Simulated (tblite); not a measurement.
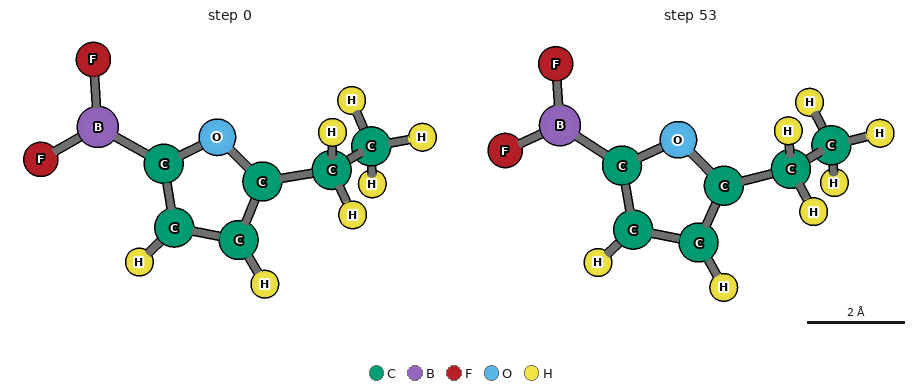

The structure of C6H7BF2O before (left) and after (right) a relaxation, at one scale.

Style: ball-and-stick. Shown face on.

Computed with GFN2-xTB geometry optimisation, gas phase in tblite 0.8.0. 

Question: Summarise the run.

Answer: The energy falls by 17.3 kcal/mol in 53 geometry steps. The largest move after the best rigid fit is that of an F atom, 0.22 Å. Largest moves by element: F 0.22 Å, H 0.10 Å, C 0.09 Å, B 0.06 Å, O 0.05 Å. Some distances before and after: B–F 1.450 → 1.320 Å, C–O 1.316 → 1.364 Å, B–C 1.564 → 1.529 Å, C–O 1.303 → 1.335 Å. Bond angles that change, for instance: C–C–C 124.5° → 131.0°, C–C–O 124.3° → 118.8°, F–B–F 119.3° → 114.4°. Cost: 0.32 s on 1 thread of Arm Neoverse V1, with other jobs on the host.
